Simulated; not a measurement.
# linear In chain: one bond drawn out, part 2 of 4

Aim: how does the conductance of a linear In chain fall as one bond is opened?

DFT LDA, plane waves, PAW; relaxation of a chain's period (the session's first sound run).

So far. Step 2 (Relaxation of atoms and period): The cell's length comes to 2.683 Å with no moment.

### Step 3. Bands of the perfect wire

This step: DFT LDA, plane waves, PAW; channels and complex bands of a perfect chain.

At the relaxed period the Bloch states of the perfect chain are found at each energy: those that move forward count the open channels, and those that decay describe how a disturbance dies away inside the wire itself. An energy step of 0.035 eV is under the 0.039 eV that the program asks for its thermal average at 300 K.

Input file input.yaml:

```yaml
crystal:
  lattice:
    - [7.5, 0.0, 0.0]
    - [0.0, 7.5, 0.0]
    - [0.0, 0.0, 2.6834717748]
  atoms:
    - { symbol: In, position: [0.5, 0.5, 0.0] }
kpoints:
  mp_grid: { grid: [1, 1, 30] }
scf:
  occupations: { method: fermi_dirac, width: 0.05 }
hamiltonian:
  xc: lda
output:
  transmission:
    e_range: [-2, 2]
    de: 0.035
    kmesh: [1, 1]
    reduced_basis: true
    leads: [[0, 0]]
```

On the command line:

```console
dft run input.yaml --threads 4 --pin off --max-ram 8192MiB --backend cpu --events-out ev --progress --plain --runs-dir out
```

Numbers of over 12 decimals in the logs are rounded to 6 here.

Log:

```text
[...]
Crystal: 1 atoms, lattice volume = 150.945 Å³
Basis set: ecut = 420 eV, 3017 PW (Γ)
Bands: 11, of which v1, the nominal top of the filled ones, is band 7 counted from 1 (6 counted from 0)
Symmetry: 16 space group operations
[...]
k-points: 16 of 30
[...]
SCF iter   1: F=—  HF=-5455.582575 eV  |F-HF|=—  |Δ(HF+E_count)|=         —  Δρ=3.10e-3  dr2=1.96e-2  ethr=1.77e-3  ⟨swp⟩=5.8  Hψ=1167  notcnv=0
[...]
SCF iter   7: F=-5455.576430 eV  HF=-5455.576430 eV  |F-HF|=1.26e-9  |Δ(HF+E_count)|=   6.08e-8  Δρ=6.34e-7  dr2=7.17e-10  ethr=4.94e-10  ⟨swp⟩=1.0  Hψ=437  notcnv=0
SCF 1 converged in 7 iterations: F = -5455.576430 eV  dr2 = 7.17e-10
[...]
transmission: 4 of 24 steps passed
transmission: 8 of 24 steps passed
[...]
transmission: 24 of 24 steps passed
SCF converged after 7 iterations
Free energy (F): -5455.576430 eV
[...]
Internal energy: -5455.561184 eV  (E = F + TS)
E sigma→0 (E₀):  -5455.568807 eV
Entropy (-TS):   -0.015245 eV (-15.245 meV/atom)
Fermi energy:    -1.472005 eV
[...]
--- Band table (eV; the first three rows and the last of 16) ---
  k-point 0: bands = [... 3 lower, -15.8137, -15.8137, -8.1991, -1.7366, -1.7366, 1.2891, 2.5538, 4.0540]
  k-point 1: bands = [... 3 lower, -15.8214, -15.8214, -8.1774, -1.7082, -1.7082, 1.3115, 2.5764, 4.0760]
  k-point 2: bands = [... 3 lower, -15.8441, -15.8441, -8.1120, -1.6232, -1.6232, 1.3788, 2.6444, 4.1419]
  k-point 15: bands = [... 3 lower, -16.0867, -15.5165, -2.7348, -2.2763, 2.8704, 2.8704, 5.5523, 5.5523]
--- Transmission ---
  basis      : 497 plane waves across, 4 finite elements along
  points     : 1, standing for a mesh of 1 x 1
  filling    : by the input's occupations and mesh, since the crystals that have channels conduct as metals do. If one of these is a semiconductor, that mesh has misplaced its level
  energies   : 115 from -2.000000 to 1.990000 eV about the Fermi level, 0.035000 eV apart; the leads are filled to 0.000000 eV, and channels, transmission and decay are at -0.005000 eV
  crystal 0  : In1, at the sites [0, 0], period 2.6835 Å: whole cells are its period
    offset         : up to 0.0000 Å between an atom of the period and one for which it stands
    filled         : 16.5 meV under the level at which it is neutral
    channels       : 3.000000e0 a spin
    conductance    : 4.1322e14 S/m² at 300 K; may be off by some 0.0 % by where its bands' edges are placed, 0.0 % from the distance to neutral
```

Elapsed: 15 s, on 4 threads of AMD EPYC 7R43, shared host; peak memory 0.52 GiB; 47 s of CPU time.

The column dr2 measures how far the density is from self-consistency, as an energy; F and HF (Harris–Foulkes) agree once it is small.

This step gave:

```
energy at zero smearing                                  : -5455.5688 eV
channels at the energy nearest the Fermi level, one spin : 3
conductance of the lead as this run defines it           : 3.000 G₀
band gap                                                 : 0 eV
```

The open channels of the lead, one spin by energy, zero at the Fermi level:

| energy (eV) | open channels of the lead, one spin |
| --- | --- |
| -2.000 | 1 |
| -1.510 | 1 |
| -0.985 | 0 |
| -0.495 | 1 |
| -0.005 | 3 |
| 0.485 | 3 |
| 1.010 | 3 |
| 1.500 | 3 |

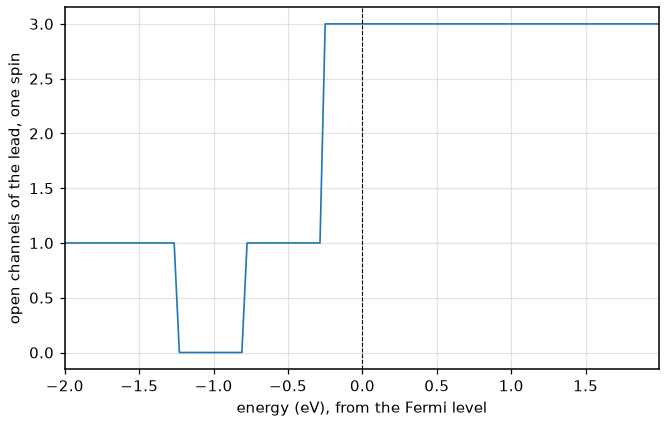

Open channels of the lead, one spin, plotted against energy.

The slowest values at each energy, most degenerate partners merged, listed up to 1.5 1/Å. Im kz of the slowest decaying states against energy, zero at the Fermi level:

| energy (eV) | decay 1 (Å⁻¹) | decay 2 (Å⁻¹) | decay 3 (Å⁻¹) | decay 4 (Å⁻¹) |
| --- | --- | --- | --- | --- |
| -2.000 | 0.589 | 1.14 | 1.28 | 1.36 |
| -1.510 | 0.504 | 1.08 | 1.22 | 1.32 |
| -0.985 | 0.0214 | 0.387 | 1.01 | 1.16 |
| -0.495 | 0.221 | 0.942 | 1.10 | 1.24 |
| -0.005 | 0.868 | 1.04 | 1.19 | 1.24 |
| 0.485 | 0.787 | 0.977 | 1.15 | 1.18 |
| 1.010 | 0.690 | 0.901 | 1.10 | 1.12 |
| 1.500 | 0.585 | 0.825 | 1.05 | 1.06 |

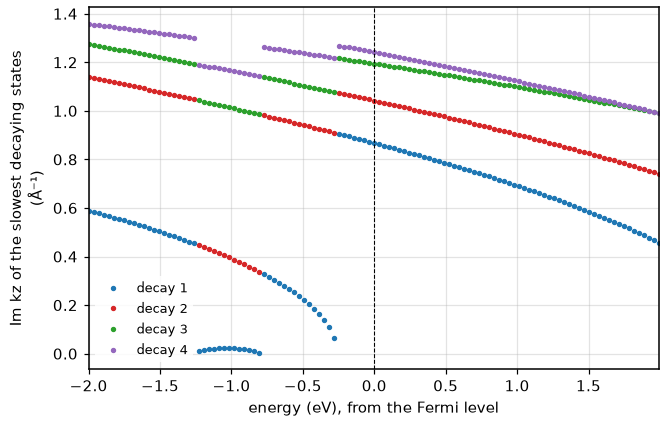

Im kz of the slowest decaying states against energy.

By hand: the program gives 4.1322 × 10^14 S/m² over the cell's cross-section of 56.25 Å² = 5.625 × 10^-19 m², so one cell conducts 2.324 × 10^-4 S. Divided by G0 = 2e²/h = 7.748 × 10^-5 S this is 3.00 G0, a resistance of 4.30 kΩ.

At the computed energy nearest the Fermi level there are 3 channels a spin, and the thermal average gives 3.00 G₀.

### Step 4. The open system, stretch of the bond -0.2 Å

This step: DFT LDA, plane waves, PAW; transmission of a junction in a chain.

System of this step: linear In chain. The cell holds 12 atoms: 12 In. Cell: a = 7.500 Å, b = 7.500 Å, c = 32.002 Å, α = 90.0°, β = 90.0°, γ = 90.0°. Vacuum lies along a and b. The structure's axis is c.

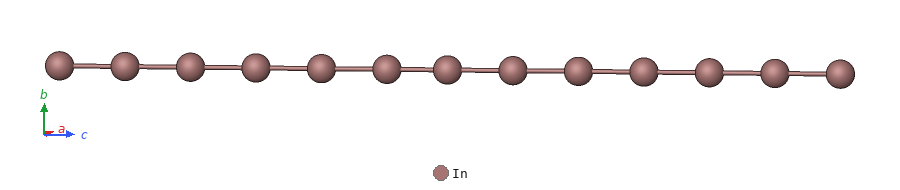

The cell of this step (indium brown). Some periodic images of atoms are drawn too.

The cell is now read as a scatterer between two semi-infinite leads, named by two sites one period apart. The scattering states in its self-consistent potential are matched to the leads' states at each energy. One point across is taken, as for a wire in vacuum.

Input file input.yaml:

```yaml
crystal:
  lattice:
    - [7.5, 0.0, 0.0]
    - [0.0, 7.5, 0.0]
    - [0.0, 0.0, 32.0016612972]
  atoms:
    - { symbol: In, position: [0.5, 0.5, 0.0] }
    - { symbol: In, position: [0.5, 0.5, 0.08385414] }
    - { symbol: In, position: [0.5, 0.5, 0.167708279] }
    - { symbol: In, position: [0.5, 0.5, 0.251562419] }
    - { symbol: In, position: [0.5, 0.5, 0.335416559] }
    - { symbol: In, position: [0.5, 0.5, 0.419270698] }
    - { symbol: In, position: [0.5, 0.5, 0.496875162] }
    - { symbol: In, position: [0.5, 0.5, 0.580729302] }
    - { symbol: In, position: [0.5, 0.5, 0.664583441] }
    - { symbol: In, position: [0.5, 0.5, 0.748437581] }
    - { symbol: In, position: [0.5, 0.5, 0.832291721] }
    - { symbol: In, position: [0.5, 0.5, 0.91614586] }
kpoints:
  mp_grid: { grid: [1, 1, 4] }
scf:
  occupations: { method: fermi_dirac, width: 0.05 }
hamiltonian:
  xc: lda
output:
  transmission:
    e_range: [-2, 2]
    de: 0.035
    kmesh: [1, 1]
    reduced_basis: true
    leads: [[11, 0]]
  dos: { projected: true, e_range: [-4, 3] }
  write_potential: true
  write_density: true
  volumetric_format: npy
```

Log:

```text
[...]
Crystal: 12 atoms, lattice volume = 1800.093 Å³
Basis set: ecut = 420 eV, 35267 PW (Γ)
Bands: 94, of which v1, the nominal top of the filled ones, is band 78 counted from 1 (77 counted from 0)
Symmetry: 16 space group operations
[...]
k-points: 3 of 4
[...]
SCF iter   1: F=—  HF=-65466.816047 eV  |F-HF|=—  |Δ(HF+E_count)|=         —  Δρ=2.93e-3  dr2=4.76e-1  ethr=1.77e-3  ⟨swp⟩=5.7  Hψ=944  notcnv=0
[...]
SCF iter   9: F=-65466.763834 eV  HF=-65466.763834 eV  |F-HF|=2.42e-8  |Δ(HF+E_count)|=   1.19e-8  Δρ=8.39e-7  dr2=3.37e-8  ethr=6.41e-11  ⟨swp⟩=3.0  Hψ=566  notcnv=0
SCF 1 converged in 9 iterations: F = -65466.763834 eV  dr2 = 3.37e-8
[...]
transmission: 41 of 246 steps passed
transmission: 82 of 246 steps passed
[...]
transmission: 246 of 246 steps passed
SCF converged after 9 iterations
Free energy (F): -65466.763834 eV
[...]
Internal energy: -65466.589729 eV  (E = F + TS)
E sigma→0 (E₀):  -65466.676781 eV
Entropy (-TS):   -0.174105 eV (-14.509 meV/atom)
Fermi energy:    -1.483056 eV
[...]
--- Band table (eV) ---
  k-point 0: bands = [... 74 lower, -1.7890, -1.6154, -1.6154, -1.5977, -1.5977, -1.1003, -1.1003, -1.0596, ... 12 higher]
  k-point 1: bands = [... 74 lower, -1.7783, -1.6845, -1.6845, -1.5065, -1.5065, -1.2432, -1.2432, -0.8975, ... 12 higher]
  k-point 2: bands = [... 74 lower, -1.7293, -1.7293, -1.4549, -1.3960, -1.3960, -1.3742, -1.3742, -1.3489, ... 12 higher]
--- Transmission ---
  basis      : 497 plane waves across, 41 finite elements along
  points     : 1, standing for a mesh of 1 x 1
[...]
crystal 0  : In1, at the sites [11, 0], period 2.6835 Å, over 32.20 Å; its Hamiltonian steps by up to 7.0 meV
[...]
filled         : 12.7 meV over the level at which it is neutral
    channels       : 3.000000e0 a spin
[...]
junction   : crystal 0 to crystal 0, -0.64 to 28.67 Å
    transmission   : 2.947911e0 a spin
    error estimate : 1.028416e-3 a spin from the reduction of the transverse basis, at the most 1.690545e-3 at -0.145000 eV
    conductance    : 4.0579e14 S/m² at 300 K (4.0578e14 on every other energy)
    error estimate : 0.0 % from the energy spacing and 0.0 % from band edges of the leads and from resonances (wavevectors taken as independent; lower de), 0.0 % from the reduction of the transverse basis, 0.0 % from the steps of its leads' Hamiltonians or their offsets (lay more layers), 0.0 % from the distance to neutral
    resistance     : 4.4389e-5 Ω µm² beyond half of each lead's own
```

Wall time 1.7 min (4 threads); peak memory 2.8 GiB.

Numbers from this step:

```
energy at zero smearing                                      : -65466.6768 eV
transmission at the energy nearest the Fermi level, one spin : 2.948
step of the lead's Hamiltonian                               : 7 meV
conductance of the junction                                  : 2.946 G₀
```

The transmission, one spin by energy, zero at the Fermi level:

| energy (eV) | transmission, one spin |
| --- | --- |
| -2.0000 | 0.988 |
| -1.7550 | 0.992 |
| -1.5100 | 0.998 |
| -1.2650 | 0 |
| -0.9850 | 0 |
| -0.7400 | 0.902 |
| -0.4950 | 0.960 |
| -0.2500 | 2.68 |
| -0.0050 | 2.95 |
| 0.2400 | 2.93 |
| 0.4850 | 2.91 |
| 0.7650 | 2.91 |
| 1.0100 | 2.92 |
| 1.2550 | 2.92 |
| 1.5000 | 2.93 |
| 1.7450 | 2.93 |

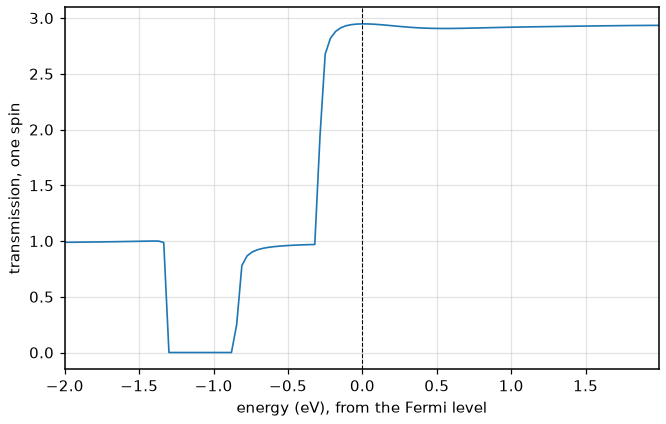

Transmission, one spin against energy.

The open channels of the lead, one spin by energy, zero at the Fermi level:

| energy (eV) | open channels of the lead, one spin |
| --- | --- |
| -2.000 | 1 |
| -1.790 | 1 |
| -1.615 | 1 |
| -1.405 | 1 |
| -1.195 | 0 |
| -0.985 | 0 |
| -0.810 | 1 |
| -0.600 | 1 |
| -0.390 | 1 |
| -0.215 | 3 |
| -0.005 | 3 |
| 0.205 | 3 |
| 0.415 | 3 |
| 0.590 | 3 |
| 0.800 | 3 |
| 1.010 | 3 |
| 1.185 | 3 |
| 1.395 | 3 |
| 1.605 | 3 |
| 1.815 | 3 |

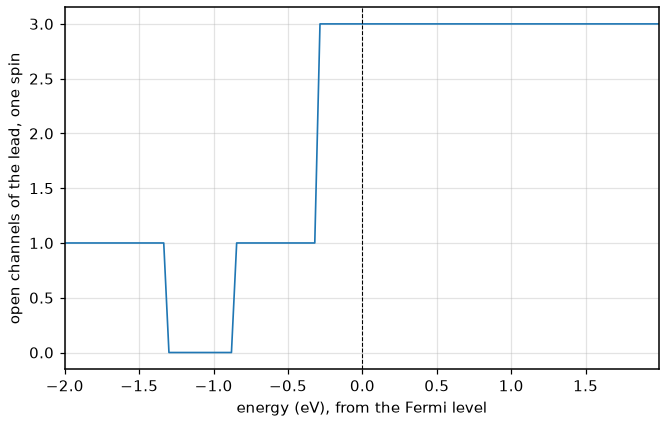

Open channels of the lead, one spin, plotted against energy.

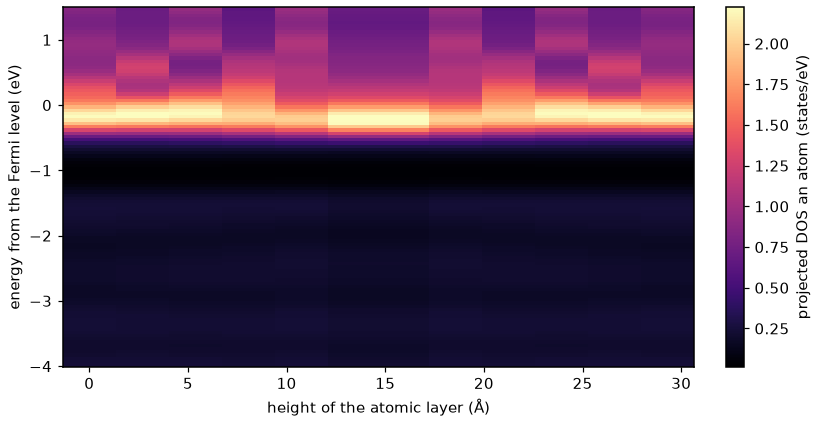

Projected DOS an atom over height of the atomic layer and energy from the Fermi level. Layers: In In In In In In In In In In In In (hydrogen named only where alone); broadened by a Gaussian of 0.15 eV, since few k-points sample the long cell.

By hand: the program gives 4.0579 × 10^14 S/m² over the cell's cross-section of 56.25 Å² = 5.625 × 10^-19 m², so one cell conducts 2.283 × 10^-4 S. Divided by G0 = 2e²/h = 7.748 × 10^-5 S this is 2.95 G0, a resistance of 4.38 kΩ.

The conductance is 2.95 G₀, with 3 channels a spin open in the lead. The lead's Hamiltonian steps by 7.0 meV, which the program lets pass, though it counts in the error estimate.

### Step 5. The open system, stretch of the bond 0.3 Å

The bond is now opened by 0.3 Å, the other bonds kept.

The cell differs from the one that the last finished run ended in (c 32.002 → 32.502 Å).

input.yaml, the sections that differ from step 4:

```yaml
crystal:
  lattice:
    - [7.5, 0.0, 0.0]
    - [0.0, 7.5, 0.0]
    - [0.0, 0.0, 32.5016612972]
  atoms:
    - { symbol: In, position: [0.5, 0.5, 0.0] }
    - { symbol: In, position: [0.5, 0.5, 0.082564142] }
    - { symbol: In, position: [0.5, 0.5, 0.165128284] }
    - { symbol: In, position: [0.5, 0.5, 0.247692426] }
    - { symbol: In, position: [0.5, 0.5, 0.330256568] }
    - { symbol: In, position: [0.5, 0.5, 0.412820709] }
    - { symbol: In, position: [0.5, 0.5, 0.504615149] }
    - { symbol: In, position: [0.5, 0.5, 0.587179291] }
    - { symbol: In, position: [0.5, 0.5, 0.669743432] }
    - { symbol: In, position: [0.5, 0.5, 0.752307574] }
    - { symbol: In, position: [0.5, 0.5, 0.834871716] }
    - { symbol: In, position: [0.5, 0.5, 0.917435858] }
# kpoints, scf, hamiltonian, output: as in step 4
```

Log:

```text
[...]
Crystal: 12 atoms, lattice volume = 1828.218 Å³
Basis set: ecut = 420 eV, 35749 PW (Γ)
Bands: 94, of which v1, the nominal top of the filled ones, is band 78 counted from 1 (77 counted from 0)
Symmetry: 16 space group operations
[...]
k-points: 3 of 4
[...]
SCF iter   1: F=—  HF=-65466.933404 eV  |F-HF|=—  |Δ(HF+E_count)|=         —  Δρ=3.22e-3  dr2=1.43e0  ethr=1.77e-3  ⟨swp⟩=5.7  Hψ=920  notcnv=0
[...]
SCF iter   9: F=-65466.849236 eV  HF=-65466.849236 eV  |F-HF|=3.37e-8  |Δ(HF+E_count)|=   1.23e-8  Δρ=1.04e-6  dr2=4.24e-8  ethr=6.41e-11  ⟨swp⟩=10.7  Hψ=794  notcnv=0
SCF 1 converged in 9 iterations: F = -65466.849236 eV  dr2 = 4.24e-8
[...]
transmission: 41 of 246 steps passed
transmission: 82 of 246 steps passed
[...]
transmission: 246 of 246 steps passed
SCF converged after 9 iterations
Free energy (F): -65466.849236 eV
[...]
Internal energy: -65466.659275 eV  (E = F + TS)
E sigma→0 (E₀):  -65466.754256 eV
Entropy (-TS):   -0.189961 eV (-15.830 meV/atom)
Fermi energy:    -1.471052 eV
[...]
--- Band table (eV) ---
  k-point 0: bands = [... 74 lower, -1.7399, -1.5775, -1.5775, -1.5509, -1.5509, -1.0914, -1.0914, -1.0265, ... 12 higher]
  k-point 1: bands = [... 74 lower, -1.7300, -1.6387, -1.6387, -1.4686, -1.4686, -1.2165, -1.2165, -0.9985, ... 12 higher]
  k-point 2: bands = [... 74 lower, -1.6790, -1.6790, -1.6318, -1.4647, -1.3706, -1.3706, -1.3337, -1.3337, ... 12 higher]
--- Transmission ---
  basis      : 497 plane waves across, 41 finite elements along
  points     : 1, standing for a mesh of 1 x 1
[...]
filled         : 4.1 meV over the level at which it is neutral
    channels       : 3.000000e0 a spin
[...]
junction   : crystal 0 to crystal 0, -0.64 to 29.17 Å
    transmission   : 2.858914e0 a spin
[...]
conductance    : 3.9302e14 S/m² at 300 K (3.9298e14 on every other energy)
[...]
resistance     : 1.2444e-4 Ω µm² beyond half of each lead's own
```

Elapsed: 84 s, on 4 threads; peak memory 2.9 GiB.

Numbers from this step:

```
energy at zero smearing                                      : -65466.7543 eV
transmission at the energy nearest the Fermi level, one spin : 2.859
step of the lead's Hamiltonian                               : 6.8 meV
conductance of the junction                                  : 2.853 G₀
```

Table of transmission, one spin by energy, zero at the Fermi level:

| energy (eV) | transmission, one spin |
| --- | --- |
| -2.000 | 0.957 |
| -1.790 | 0.964 |
| -1.615 | 0.972 |
| -1.405 | 0.984 |
| -1.195 | 0 |
| -0.985 | 0 |
| -0.810 | 0.562 |
| -0.600 | 0.894 |
| -0.390 | 0.926 |
| -0.215 | 2.46 |
| -0.005 | 2.86 |
| 0.205 | 2.82 |
| 0.415 | 2.77 |
| 0.590 | 2.76 |
| 0.800 | 2.78 |
| 1.010 | 2.79 |
| 1.185 | 2.80 |
| 1.395 | 2.82 |
| 1.605 | 2.83 |
| 1.815 | 2.83 |

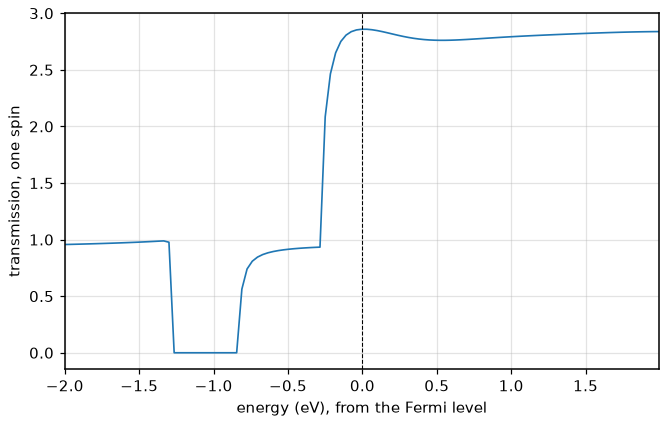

Transmission, one spin, plotted against energy.

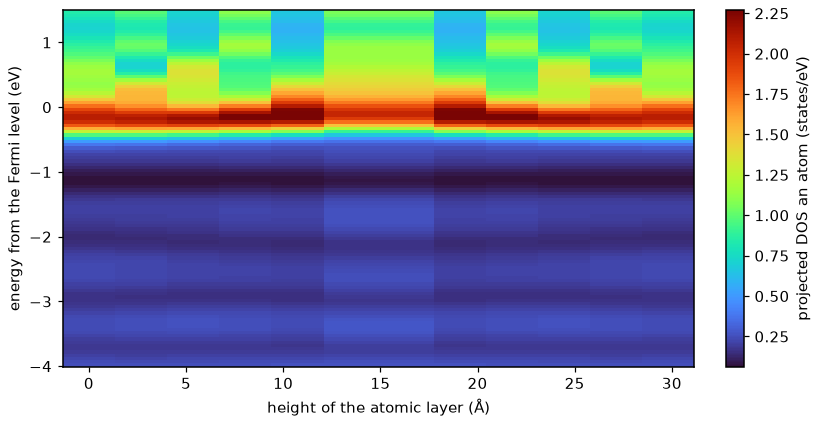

Projected DOS an atom over height of the atomic layer and energy from the Fermi level. Layers: In In In In In In In In In In In In (hydrogen named only where alone); broadened by a Gaussian of 0.15 eV, since few k-points sample the long cell.

The conductance is 2.85 G₀, with 3 channels a spin open in the lead. The conductance is 0.97 times that of the last run that gave one. The lead's Hamiltonian steps by 6.8 meV, which the program lets pass, though it counts in the error estimate.

(Part 2 of 4 ends here.)

[Logs are printed without paths, hosts, clocks, repeated set-up lines and the standing remarks that a program may print on its own settings, such as how far it seeks lower states.]

[Hosts, paths, dates, database ids (printed as entryN), source tags and the programs' standing remarks are cut or masked in the printed files.]
